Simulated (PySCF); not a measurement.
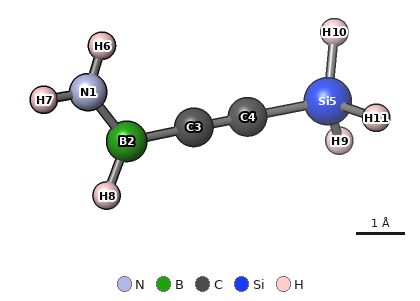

**Figure 1.** The input geometry of run A (ball-and-stick view, seen at a tilt; atoms are numbered from 1 in the order of the input). Bond lengths as drawn: B–C 1.53 Å, B–H 1.21 Å, B–N 1.39 Å, C–C 1.23 Å, C–Si 1.83 Å, H–N 1.01 Å and H–Si 1.49 Å.

**What a change does: excited-state calculation on C₂H₆BNSi**

System: C₂H₆BNSi, SMILES NBC#C[SiH3].
Method of run A: TDDFT PBE0/def2-TZVP, vertical, gas phase, core orbitals frozen in the response (PySCF 2.14.0).

The geometry comes from this level: PBE0-D3(BJ)/def2-SVP. Text and figures count atoms from 1; the logs count them from 0 in places.

Input, run A:
```
{"job": {"kind": "uv", "xc": "PBE0", "basis": "def2-TZVP"}, "charge": 0, "multiplicity": 1}
N     -2.592881     0.573856     0.881816
B     -1.895432    -0.100214    -0.113616
C     -0.361452    -0.151051    -0.096856
C      0.863240    -0.200157    -0.096214
Si     2.691666    -0.278435    -0.092577
H     -2.137797     1.055362     1.646987
H     -3.602405     0.626737     0.898761
H     -2.516054    -0.647162    -0.995528
H      3.213656    -0.093133    -1.477754
H      3.246640     0.794784     0.784918
H      3.129907    -1.606263     0.429240
```

The first line tells a small driver script what to run in PySCF; the rest is the geometry in Å.

Launched with:
```bash
OMP_NUM_THREADS=1 python <driver script> task.json out
```

Hardware: 1 CPU thread, shared host.

Output (run A):
```
coarse grid: 9664 points
cycle   1  E = -448.6194086898  dE =  2.745e-01  |g| = 4.279e-01  |ddm| = 2.981e+00
cycle   2  E = -448.6087990927  dE =  1.061e-02  |g| = 4.730e-01  |ddm| = 7.983e-01
cycle   3  E = -448.6614770814  dE = -5.268e-02  |g| = 1.148e-01  |ddm| = 4.094e-01
cycle   4  E = -448.6639092635  dE = -2.432e-03  |g| = 6.143e-02  |ddm| = 9.369e-02
cycle   5  E = -448.6648047116  dE = -8.954e-04  |g| = 1.555e-02  |ddm| = 3.769e-02
cycle   6  E = -448.6648616274  dE = -5.692e-05  |g| = 4.023e-03  |ddm| = 1.167e-02
cycle   7  E = -448.6648656947  dE = -4.067e-06  |g| = 9.221e-04  |ddm| = 3.536e-03
final grid: 88776 points
cycle   8  E = -448.6555417037  dE = -3.048e-05  |g| = 5.787e-03  |ddm| = 8.384e-02
cycle   9  E = -448.6555380503  dE =  3.653e-06  |g| = 7.108e-03  |ddm| = 8.465e-03
cycle  10  E = -448.6555490047  dE = -1.095e-05  |g| = 8.373e-04  |ddm| = 4.298e-03
cycle  11  E = -448.6555491609  dE = -1.562e-07  |g| = 2.670e-04  |ddm| = 7.703e-04
cycle  12  E = -448.6555491797  dE = -1.885e-08  |g| = 4.537e-05  |ddm| = 2.332e-04
cycle  13  E = -448.6555491801  dE = -3.915e-10  |g| = 2.729e-05  |ddm| = 5.250e-05
converged SCF energy = -448.6555491801

Static polarisability (au): isotropic 74.858, principal 51.606 60.162 112.807

Singlet excitations
state   eV       nm        f      main configurations
  1   4.8046    258.1   0.00070   H->L 0.97
  2   5.4470    227.6   0.08337   H-1->L 0.70, H->L+1 0.26
  3   5.9679    207.8   0.00040   H-1->L+1 0.93
  4   7.1101    174.4   0.69699   H-2->L 0.43, H->L+1 0.31, H-1->L 0.20
  5   7.2030    172.1   0.00692   H-3->L 0.60, H-5->L 0.37
  6   7.4023    167.5   0.24635   H->L+2 0.40, H-2->L 0.29, H->L+1 0.20
  7   7.5021    165.3   0.15495   H->L+2 0.47, H-2->L 0.15, H-1->L+2 0.14
  8   7.5053    165.2   0.03436   H-1->L+2 0.63, H->L+2 0.09, H-2->L+1 0.09
  9   7.6875    161.3   0.01903   H-1->L+3 0.40, H-2->L+1 0.34, H-1->L+2 0.18
 10   7.7344    160.3   0.00523   H-5->L 0.59, H-3->L 0.36

Triplet excitations (Tamm-Dancoff, eV): 4.0984 4.4027 4.9129 5.6058
```

Run B used a changed input.

The two runs side by side:

| quantity | run A | run B |
| --- | --- | --- |
| outcome | converged | converged |
| total energy (hartree) | −448.655549 | −448.656346 |
| HOMO (eV) | −7.80 | −7.81 |
| LUMO (eV) | −1.18 | −1.23 |
| dipole moment (D) | 2.14 | 2.08 |
| lowest excitation (eV) | 4.80 | 4.78 |
| SCF iterations | 13 | 14 |
| strongest computed line (eV) | 7.11 | 6.89 |
| basis functions | 197 | 245 |
| wall time (shared host) | 16 s | 25 s |

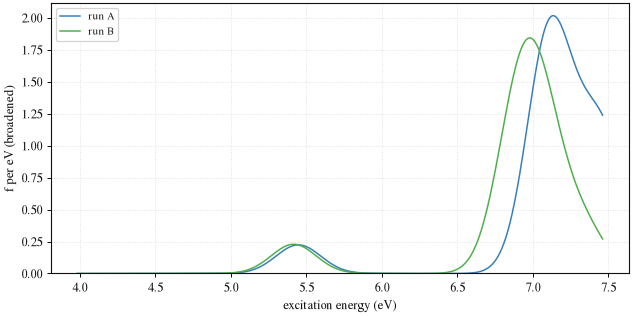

**Figure 2.** Absorption of the two runs from their computed states, each broadened by a Gaussian of 0.35 eV full width; the range ends where the shorter list of states ends.

What was changed in the input?

The change (lines with − go, lines with + come):
```diff
-"basis": "def2-TZVP"
+"basis": "def2-TZVPD"
```

The total energy of run B is 0.50 kcal/mol lower, which measures the change of settings and not a stability. The LUMO goes from −1.18 to −1.23 eV. The dipole moment goes from 2.14 to 2.08 D. The strongest computed line goes from 7.11 to 6.89 eV (the strongest in each run, whichever transition that is). The SCF takes 14 iterations against 13. The basis functions go from 197 to 245.

Output (run B):
```
coarse grid: 9664 points
cycle   1  E = -448.6202916488  dE =  2.747e-01  |g| = 4.273e-01  |ddm| = 3.886e+00
cycle   2  E = -448.6087244306  dE =  1.157e-02  |g| = 4.758e-01  |ddm| = 6.856e-01
cycle   3  E = -448.6623258848  dE = -5.360e-02  |g| = 1.139e-01  |ddm| = 3.345e-01
cycle   4  E = -448.6646793612  dE = -2.353e-03  |g| = 6.218e-02  |ddm| = 9.284e-02
cycle   5  E = -448.6655995244  dE = -9.202e-04  |g| = 1.545e-02  |ddm| = 3.979e-02
cycle   6  E = -448.6656555825  dE = -5.606e-05  |g| = 4.044e-03  |ddm| = 1.085e-02
cycle   7  E = -448.6656596953  dE = -4.113e-06  |g| = 9.304e-04  |ddm| = 3.591e-03
final grid: 88776 points
cycle   8  E = -448.6563382320  dE = -3.141e-05  |g| = 5.813e-03  |ddm| = 1.021e-01
cycle   9  E = -448.6563344507  dE =  3.781e-06  |g| = 7.164e-03  |ddm| = 8.431e-03
cycle  10  E = -448.6563456246  dE = -1.117e-05  |g| = 8.369e-04  |ddm| = 4.131e-03
cycle  11  E = -448.6563457791  dE = -1.545e-07  |g| = 2.734e-04  |ddm| = 7.175e-04
cycle  12  E = -448.6563457988  dE = -1.971e-08  |g| = 4.829e-05  |ddm| = 2.245e-04
cycle  13  E = -448.6563457992  dE = -3.438e-10  |g| = 3.492e-05  |ddm| = 5.130e-05
cycle  14  E = -448.6563457994  dE = -2.861e-10  |g| = 1.355e-05  |ddm| = 2.439e-05
converged SCF energy = -448.6563457994

Static polarisability (au): isotropic 79.795, principal 56.999 64.991 117.394

Singlet excitations
state   eV       nm        f      main configurations
  1   4.7828    259.2   0.00057   H->L 0.97
  2   5.4154    228.9   0.08518   H-1->L 0.70, H->L+1 0.22
  3   5.9277    209.2   0.00035   H-1->L+1 0.82, H-1->L+2 0.09
  4   6.8910    179.9   0.39011   H->L+1 0.53, H->L+2 0.30, H-1->L 0.10
  5   6.9589    178.2   0.00278   H-1->L+2 0.78, H-1->L+1 0.12
  6   7.0516    175.8   0.38735   H-2->L 0.40, H->L+2 0.37, H-1->L 0.11
  7   7.1703    172.9   0.00715   H-3->L 0.58, H-5->L 0.37
  8   7.3175    169.4   0.11811   H-2->L 0.34, H->L+4 0.23, H->L+3 0.18
  9   7.3631    168.4   0.01436   H-1->L+3 0.41, H-1->L+4 0.36, H-2->L+1 0.13
 10   7.4610    166.2   0.00500   H->L+4 0.53, H->L+3 0.40

Triplet excitations (Tamm-Dancoff, eV): 4.0896 4.3862 4.9008 5.5796
```

Hardware for the timed runs behind this: one thread of Arm Neoverse V2. The machines were shared with other jobs.
